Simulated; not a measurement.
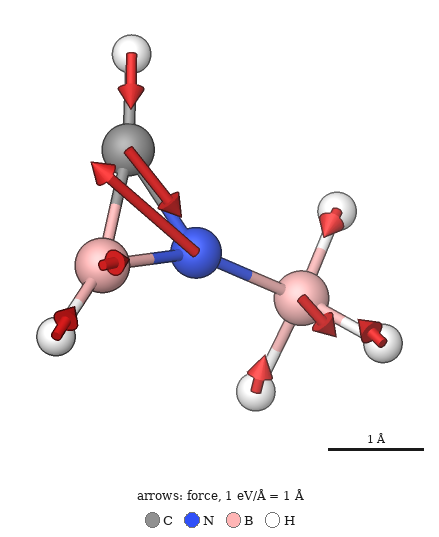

Starting geometry of CH$_{5}$B$_{2}$N with the computed forces as red arrows. A ball-and-stick model, seen from a free direction.



Level of theory: RKS PBE0-D4/def2-TZVP.

The input:
```yaml
crystal:
  periodic: [false, false, false]
  atoms:
    - {symbol: C, position_ang: [0.020271, -1.428609, 0.289246]}
    - {symbol: N, position_ang: [-0.037850, -0.107491, 0.165797]}
    - {symbol: B, position_ang: [0.144431, 0.990377, -0.870343]}
    - {symbol: B, position_ang: [-0.324448, -0.643102, 1.475402]}
    - {symbol: H, position_ang: [0.431012, 0.507976, -1.960401]}
    - {symbol: H, position_ang: [-0.907659, 1.643801, -0.827111]}
    - {symbol: H, position_ang: [0.995802, 1.745011, -0.377628]}
    - {symbol: H, position_ang: [0.255705, -2.201556, -0.458384]}
    - {symbol: H, position_ang: [-0.620873, -0.367650, 2.601346]}
basis:
  gaussian: {orbitals: def2-TZVP}
hamiltonian: {xc: pbe0, dispersion: d4}
relax: {f_tol: 0.005, max_steps: 200}
```

Command:
```bash
dft run in.yaml --threads 2 --pin off --events-out ev --progress --plain --max-ram 4352MiB
```

What follows when this structure is relaxed?

It isn't relaxed: the largest force vector, on N2, is 1.64 eV/Å. The final displacements follow the starting forces only in part (cosine between the two patterns 0.56). H8 moves most after the best rigid fit: 0.043 Å. By element the largest moves are H 0.043 Å, C 0.022 Å, B 0.016 Å, N 0.015 Å. Near-neighbour distances that change, for instance: C1–N2 1.328 → 1.303 Å, B3–H6 1.239 → 1.216 Å, N2–B4 1.444 → 1.423 Å, B4–H9 1.196 → 1.176 Å. Bond angles that change, for instance: H6–B3–H7 104.4° → 108.1°. After 6 geometry steps the energy has fallen by 0.055 eV. The largest force component goes from 1.5 to 0.0021 eV/Å.

Cost: a run of the PBE0-D4/def2-TZVP calculation behind this (9 atoms in its input) needed 23 s on 2 threads of Intel Xeon Platinum 8259CL. The host was shared with other jobs. The program was a development build.
